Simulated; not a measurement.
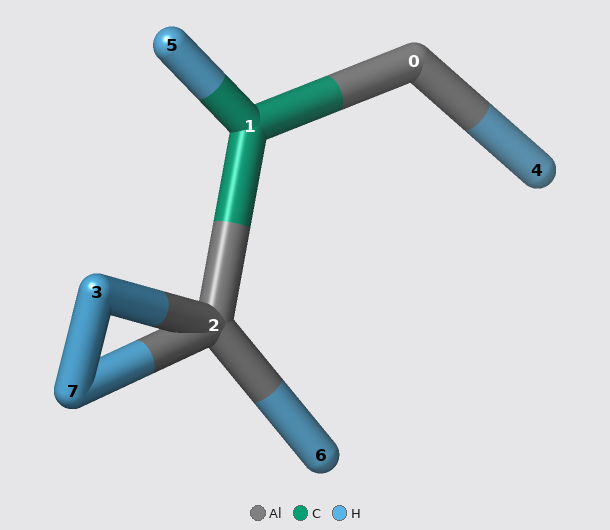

The structure as it stands in the input. Atoms are numbered from 0, in the order of the input.

Input:

```yaml
crystal:
  periodic: [false, false, false]
  atoms:
    - {symbol: Al, position_ang: [-0.984040, 0.831661, -1.000439]}
    - {symbol: C, position_ang: [-0.495639, -0.014331, 0.579729]}
    - {symbol: Al, position_ang: [1.161539, -0.826418, 0.792909]}
    - {symbol: H, position_ang: [0.991199, -0.929712, 2.299799]}
    - {symbol: H, position_ang: [-0.023212, 0.930317, -2.298318]}
    - {symbol: H, position_ang: [-1.206492, -0.035468, 1.410634]}
    - {symbol: H, position_ang: [2.296386, -0.863516, -0.359545]}
    - {symbol: H, position_ang: [1.665512, -1.587629, 2.142376]}
basis:
  gaussian: {orbitals: def2-SVPD}
total_charge: -1
hamiltonian: {xc: pbe, dispersion: d4}
relax: {f_tol: 0.03, max_steps: 250}
```

It was started with:

```sh
dft run in.yaml --threads 2 --pin off --events-out ev --progress --plain --max-ram 4352MiB
```

Result (its end):

```
947 factors; their error is unknown
mean field -14297.84997805 eV, -525.4362952625 hartree, gradient 6.3e-6 eV, S^2 0.000000; 1 other end points of the search recorded, 0 dependent functions left out
the calculation of the forces begins
reference -14297.85003776 eV, -525.4362974569 hartree; 19, 19 occupied and 89, 89 virtual orbitals, 947 factors
Total energy: -14298.03840072 eV, -525.4432196679 hartree
Atom 0 at     0.011237     0.307369    -0.821370 Å, force     0.007563     0.006633    -0.003933 eV/Å
Atom 1 at    -0.755107    -0.067333     0.801278 Å, force    -0.012482    -0.001135     0.008640 eV/Å
Atom 2 at     0.960096    -0.832527     1.339725 Å, force     0.001009     0.000345     0.013894 eV/Å
Atom 3 at     2.048570    -0.063505     2.306517 Å, force     0.001911    -0.003073    -0.001090 eV/Å
Atom 4 at     0.024708     0.896491    -2.329426 Å, force    -0.015165     0.002204    -0.003960 eV/Å
Atom 5 at    -1.729522     0.063483     1.298808 Å, force     0.007401    -0.002277    -0.012048 eV/Å
Atom 6 at     1.560166    -0.353028    -0.416510 Å, force     0.013597    -0.006676     0.000553 eV/Å
Atom 7 at     1.285104    -2.446046     1.388125 Å, force    -0.003835     0.003980    -0.002056 eV/Å
Dipole moment:    -0.190763     0.176106    -0.299566 e Å
```

The run behind this (8 atoms in its input) took 26 s of wall time on 2 threads of Intel Xeon Platinum 8488C. The host was shared with other jobs. The program was a development build.
